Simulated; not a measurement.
# HfN/SiC/HfN: the effect of an inserted layer, part 4 of 7

What does a monolayer at the interface do to tunnelling in HfN/SiC/HfN? Both electrodes are HfN rock salt(111); the barrier is SiC zinc blende(111) (whole bilayers). In the first transport cell, after relaxation, the nearest pair of electrode and barrier is N–C at 3.29 Å, at a slant, too long for a bond, at the lower face and N–Si at 1.76 Å, along the normal, at the upper one. A gap without bonds adds to the barrier. Added layers are forced onto the same net, whatever their own spacing. All share a net of side 3.15 Å, which strains the lower electrode by -1.7 % and the barrier by +1.7 %, against typed lattice constants near PBE's. The first steps treat the bulk electrodes alone.

PBE DFT, plane waves, PAW files (the session's first sound run).

So far, transmission at the Fermi level (a spin, zone mean): step 4 (T(E) of the junction, inserted clean, atomic planes in the barrier 6) 0.0991; step 5 (conductance, inserted clean, atomic planes in the barrier 6) 0.0810.

**6. Relaxation, 16 atoms, inserted 2 monolayer of Cu at the left face**

This step: PBE DFT, plane waves, PAW files.

System of this step: HfN/2 monolayer of Cu/SiC/HfN. The cell holds 16 atoms: 4 Hf, 4 N, 2 Cu, 3 C and 3 Si. Its edges and angles: a = 3.150 Å, b = 3.150 Å, c = 36.560 Å, α = 90.0°, β = 90.0°, γ = 120.0°. Vacuum lies along c.

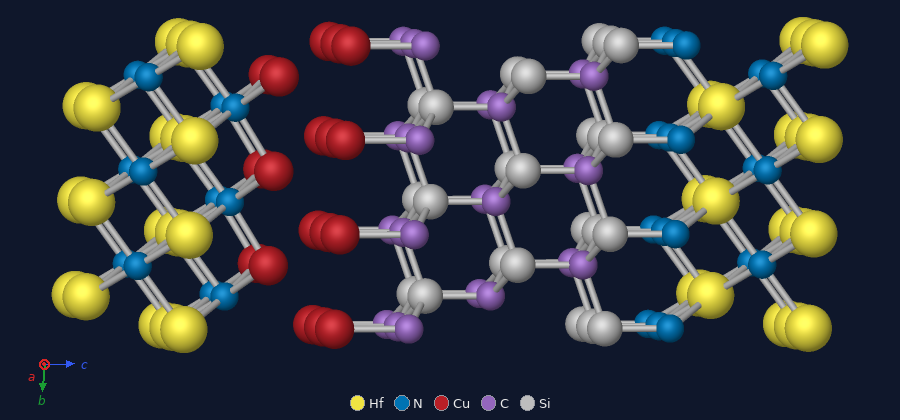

The cell of this step (hafnium yellow, nitrogen blue, copper red, carbon purple, silicon light grey). Bonds to atoms that aren't drawn are left out. 2×3×1 cells are drawn. Some periodic images of atoms are drawn too.

The new interface needs a relaxation of its own, since bond lengths at the faces set the dipole and the overlap. A short slab in vacuum serves: only the barrier and the layers next to it are taken over, and later cells can add or drop layers in the barrier's middle. The dipole correction removes the field that unlike faces would set up across the vacuum.

The input, input.yaml:

```yaml
crystal:
  lattice:
    - [3.15, 0.0, 0.0]
    - [-1.575, 2.7279800219, 0.0]
    - [0.0, 0.0, 36.559992459]
  atoms:
    - { symbol: Hf, position: [0.33333333, 0.66666667, 0.2188184259] }
    - { symbol: "N", position: [0.66666667, 0.33333333, 0.2550027805] }
    - { symbol: Hf, position: [0.0, 0.0, 0.2911871351] }
    - { symbol: "N", position: [0.33333333, 0.66666667, 0.3273714897] }
    - { symbol: Cu, position: [0.66666667, 0.33333333, 0.3574590232] }
    - { symbol: Cu, position: [0.0, 0.0, 0.4094502812] }
    - { symbol: C, position: [0.0, 0.0, 0.4677106871] }
    - { symbol: Si, position: [0.33333333, 0.66666667, 0.4847961333] }
    - { symbol: C, position: [0.33333333, 0.66666667, 0.5360524721] }
    - { symbol: Si, position: [0.66666667, 0.33333333, 0.5531379183] }
    - { symbol: C, position: [0.66666667, 0.33333333, 0.6043942571] }
    - { symbol: Si, position: [0.0, 0.0, 0.6214797033] }
    - { symbol: "N", position: [0.0, 0.0, 0.6726285103] }
    - { symbol: Hf, position: [0.33333333, 0.66666667, 0.7088128649] }
    - { symbol: "N", position: [0.66666667, 0.33333333, 0.7449972195] }
    - { symbol: Hf, position: [0.0, 0.0, 0.7811815741] }
kpoints:
  mp_grid: { grid: [8, 8, 1] }
scf:
  occupations: { method: fermi_dirac, width: 0.1 }
  max_iter: 150
hamiltonian:
  xc: pbe
efield:
  axis: 3
  dipole_correction: true
relax:
  f_tol: 0.04
  max_steps: 60
output:
  forces: true
```

The run is started by

```sh
> dft run input.yaml --threads 4 --pin off --max-ram 10240MiB --backend cpu --events-out ev --progress --plain --runs-dir out
```

Numbers of over 12 decimals in the logs are rounded to 6 here.

The program printed:

```text
[...]
Crystal: 16 atoms, lattice volume = 314.165 Å³
Basis set: ecut = 420 eV, 6051 PW (Γ), exchange–correlation on 48×48×500 points (8 copies of the dense FFT grid, shifted against one another)
Bands: 112, of which v1, the nominal top of the filled ones, is band 93 counted from 1 (92 counted from 0)
Symmetry: 6 space group operations
[...]
k-points: 10 of 64 (time reversal used)
[...]
SCF iter   1: F=—  HF=-80339.591859 eV  |F-HF|=—  |Δ(HF+E_count)|=         —  Δρ=1.40e-2  dr2=5.72e1  ethr=1.77e-3  p=0.034 e·Å  D=1.95e-2 V/Å  ΔV_dip=-0.71 eV  dr2_dipole=8.31e1  V_vac-E_F(+/−)=4.72/5.44 eV  ⟨swp⟩=7.0  Hψ=4758  notcnv=0  defer=24
[...]
SCF iter   9: F=-80339.147478 eV  HF=-80339.147507 eV  |F-HF|=2.94e-5  |Δ(HF+E_count)|=   8.59e-6  Δρ=2.99e-5  dr2=1.64e-5  ethr=2.15e-8  p=0.003 e·Å  D=1.84e-3 V/Å  ΔV_dip=-0.07 eV  dr2_dipole=1.56e-5  V_vac-E_F(+/−)=4.50/4.57 eV  ⟨swp⟩=4.9  Hψ=4184  notcnv=0
[...]
SCF 1 converged in 9 iterations: F = -80339.147478 eV  dr2 = 1.64e-5
[...]
relax step   1: F+E_penalty+E_count = -80339.14747769 eV  Δ(F+E_penalty+E_count) = +0.000e0 eV  max|allowed force component| = 2.372e0 eV/Å  Δτ_max = 0.0000 Å  (9 SCF iters, dr2 threshold 4.00e-5 eV, accepted)
[...]
SCF iter   8: F=-80339.654828 eV  HF=-80339.654830 eV  |F-HF|=1.80e-6  |Δ(HF+E_count)|=   6.12e-6  Δρ=3.40e-5  dr2=7.34e-6  ethr=2.60e-8  p=0.003 e·Å  D=1.55e-3 V/Å  ΔV_dip=-0.06 eV  dr2_dipole=5.91e-8  V_vac-E_F(+/−)=4.46/4.52 eV  ⟨swp⟩=4.2  Hψ=3421  notcnv=0
SCF 2 converged in 8 iterations: F = -80339.654828 eV  dr2 = 7.34e-6
relax step   2: F+E_penalty+E_count = -80339.65482808 eV  Δ(F+E_penalty+E_count) = -5.074e-1 eV  max|allowed force component| = 1.747e0 eV/Å  Δτ_max = 0.1945 Å  (8 SCF iters, dr2 threshold 1.00e-4 eV, accepted)
[...]
SCF iter   9: F=-80339.852436 eV  HF=-80339.852439 eV  |F-HF|=2.69e-6  |Δ(HF+E_count)|=   3.26e-6  Δρ=3.14e-5  dr2=6.34e-6  ethr=3.91e-8  p=0.001 e·Å  D=7.49e-4 V/Å  ΔV_dip=-0.03 eV  dr2_dipole=1.18e-7  V_vac-E_F(+/−)=4.50/4.53 eV  ⟨swp⟩=4.2  Hψ=3481  notcnv=0
SCF 3 converged in 9 iterations: F = -80339.852436 eV  dr2 = 6.34e-6
relax step   3: F+E_penalty+E_count = -80339.85243609 eV  Δ(F+E_penalty+E_count) = -1.976e-1 eV  max|allowed force component| = 7.266e-1 eV/Å  Δτ_max = 0.1739 Å  (9 SCF iters, dr2 threshold 1.00e-4 eV, accepted)
[...]
relax step   4: F+E_penalty+E_count = -80339.88287638 eV  Δ(F+E_penalty+E_count) = -3.044e-2 eV  max|allowed force component| = 1.150e-1 eV/Å  Δτ_max = 0.0901 Å  (7 SCF iters, dr2 threshold 9.13e-5 eV, accepted)
[...]
relax step   5: F+E_penalty+E_count = -80339.88454649 eV  Δ(F+E_penalty+E_count) = -1.670e-3 eV  max|allowed force component| = 5.493e-2 eV/Å  Δτ_max = 0.0228 Å  (9 SCF iters, accepted)
SCF iter   1: F=—  HF=-80339.885297 eV  |F-HF|=—  |Δ(HF+E_count)|=         —  Δρ=2.94e-4  dr2=1.00e-3  ethr=4.39e-6  p=0.002 e·Å  D=1.14e-3 V/Å  ΔV_dip=-0.04 eV  dr2_dipole=8.34e-5  V_vac-E_F(+/−)=4.49/4.53 eV  ⟨swp⟩=2.0  Hψ=1779  notcnv=0  defer=73
[...]
SCF iter   7: F=-80339.884804 eV  HF=-80339.884805 eV  |F-HF|=4.36e-8  |Δ(HF+E_count)|=   8.65e-8  Δρ=3.87e-6  dr2=9.27e-8  ethr=5.38e-11  p=0.002 e·Å  D=1.12e-3 V/Å  ΔV_dip=-0.04 eV  dr2_dipole=3.25e-8  V_vac-E_F(+/−)=4.49/4.53 eV  ⟨swp⟩=3.5  Hψ=4299  notcnv=0
SCF 6 converged in 7 iterations: F = -80339.884804 eV  dr2 = 9.27e-8
relax step   6: F+E_penalty+E_count = -80339.88480446 eV  Δ(F+E_penalty+E_count) = -2.580e-4 eV  max|allowed force component| = 1.668e-2 eV/Å  Δτ_max = 0.0032 Å  (7 SCF iters, accepted)
SCF converged after 7 iterations
Free energy (F): -80339.884804 eV
[...]
Internal energy: -80339.708246 eV  (E = F + TS)
E sigma→0 (E₀):  -80339.796525 eV
Entropy (-TS):   -0.176559 eV (-11.035 meV/atom)
Fermi energy:    8.089244 eV
Dipole field:    D = 0.001312 V/Å  (p = 0.002278 e·Å, saw-weighted, corrected)
Work function:   Φ+ = 4.4893 eV   Φ− = 4.5373 eV
[...]
--- Forces (eV/Å), atoms counted from 1 ---
  atom   1  Hf    -0.00000000     0.00000000    -0.00971527
  atom   2  N      0.00000000    -0.00000000     0.01668399
  atom   3  Hf    -0.00000000     0.00000000    -0.00889211
  atom   4  N      0.00000000     0.00000000    -0.00015066
  atom   5  Cu    -0.00000000     0.00000000     0.00098775
  atom   6  Cu    -0.00000000     0.00000000     0.00432516
  atom   7  C     -0.00000000     0.00000000    -0.00357882
  atom   8  Si     0.00000000    -0.00000000    -0.00814125
  atom   9  C     -0.00000000     0.00000000     0.01158527
  atom  10  Si     0.00000000    -0.00000000    -0.00042637
  atom  11  C     -0.00000000     0.00000000    -0.00610587
  atom  12  Si     0.00000000    -0.00000000     0.00815748
  atom  13  N      0.00000000    -0.00000000    -0.00786171
  atom  14  Hf     0.00000000    -0.00000000    -0.00325877
  atom  15  N     -0.00000000     0.00000000    -0.00095410
  atom  16  Hf     0.00000000    -0.00000000     0.00734835
  max |Σ_I F_I| component: 3.05e-6 eV/Å
--- Relaxed structure (6 steps of the walk, 6 accepted, 0 SCFs on fresh bases) ---
  F+E_penalty+E_count = -80339.88480446 eV   max|allowed force component| = 1.668e-2 eV/Å
  atoms:
    - { symbol: Hf, position: [0.333333, 0.666667, 0.226601] }
    - { symbol: N, position: [0.666667, 0.333333, 0.263457] }
    - { symbol: Hf, position: [3.961680215798144e-18, 0, 0.300411] }
    - { symbol: N, position: [0.333333, 0.666667, 0.332115] }
    - { symbol: Cu, position: [0.666667, 0.333333, 0.365221] }
    - { symbol: Cu, position: [1.7440027406542227e-18, 0, 0.413511] }
    - { symbol: C, position: [-1.868906069182569e-19, 0, 0.467276] }
    - { symbol: Si, position: [0.333333, 0.666667, 0.481183] }
    - { symbol: C, position: [0.333333, 0.666667, 0.534403] }
    - { symbol: Si, position: [0.666667, 0.333333, 0.550709] }
    - { symbol: C, position: [0.666667, 0.333333, 0.603290] }
    - { symbol: Si, position: [-8.2858061032259e-19, 0, 0.619551] }
    - { symbol: N, position: [-1.9556102965080653e-18, 0, 0.668076] }
    - { symbol: Hf, position: [0.333333, 0.666667, 0.699972] }
    - { symbol: N, position: [0.666667, 0.333333, 0.736031] }
    - { symbol: Hf, position: [-3.6535925231747075e-18, 0, 0.772675] }
```

It took 60 s on 4 threads of Arm Neoverse V1, shared host; peak memory 1.1 GiB.

Step by step:

```tsv
step	energy less that of the first step (eV)	largest force component (eV/Å)
1	0.0000	2.3722
2	-0.5073	1.7469
3	-0.7050	0.7266
4	-0.7354	0.1150
5	-0.7371	0.0549
6	-0.7373	0.0167
```

Forces are held to the 6 operations that the run works with; a distortion that breaks them can't arise in this run.

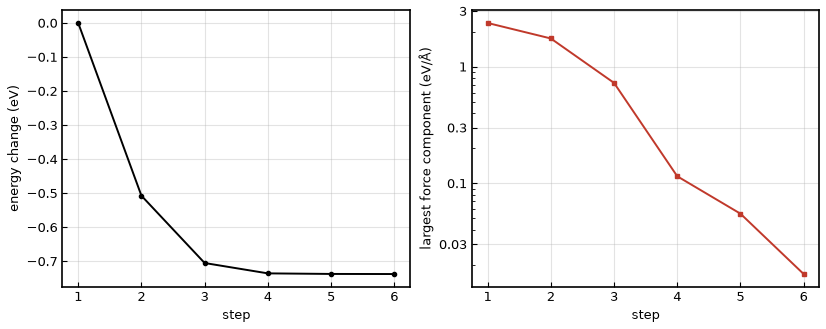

Energy and largest force along the relaxation.

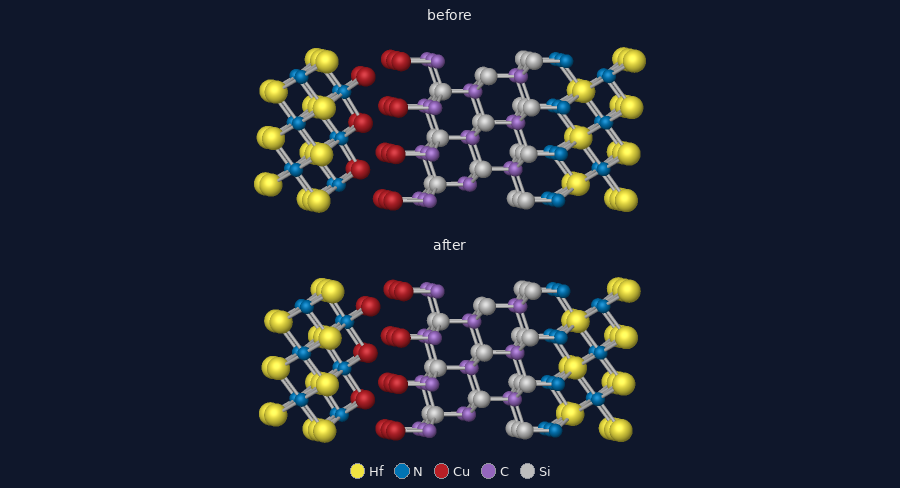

Before and after, at one scale. Bonds to atoms that aren't drawn are left out.

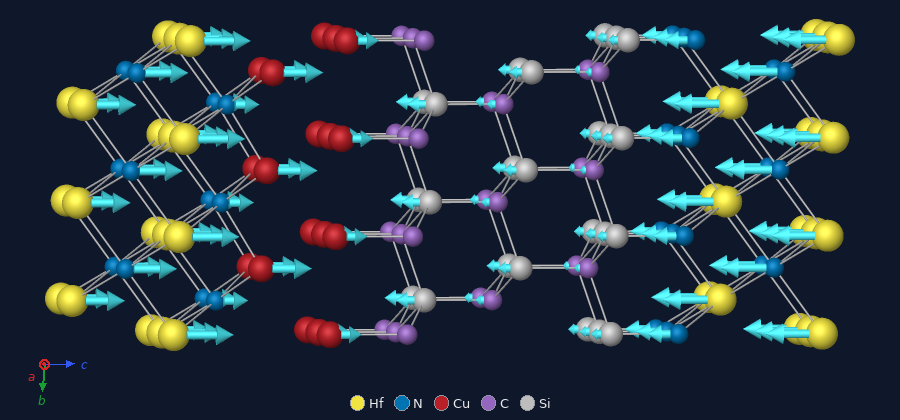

Displacements in the relaxation, exaggerated; the longest in the cell stands for 0.34 Å. Bonds to atoms that aren't drawn are left out. 2×3×1 cells are drawn. Some periodic images of atoms are drawn too.

The atoms that moved most (Å):

```tsv
atom	dx	dy	dz	length
Hf3	0.000	0.000	0.337	0.337
N15	0.000	0.000	-0.328	0.328
Hf14	0.000	0.000	-0.323	0.323
Hf16	0.000	0.000	-0.311	0.311
N2	0.000	0.000	0.309	0.309
Hf1	0.000	0.000	0.285	0.285
Cu5	0.000	0.000	0.284	0.284
N4	0.000	0.000	0.173	0.173
```

This step gave:

| Item | Value |
| --- | --- |
| free energy | -80339.8848 eV |
| Fermi energy | 8.089 eV |

The largest force component on a free atom ends at 0.017 eV/Å. At one or more of this run's solves the program warned of density in the dipole ramp over its bound, where dipole, forces and levels can be off.

(Part 4 of 7 ends here.)

[Logs are printed without paths, hosts, clocks, repeated set-up lines and the standing remarks that a program may print on its own settings, such as how far it seeks lower states.]

[Hosts, paths, dates, database ids (printed as entryN), source tags and the programs' standing remarks are cut or masked in the printed files.]
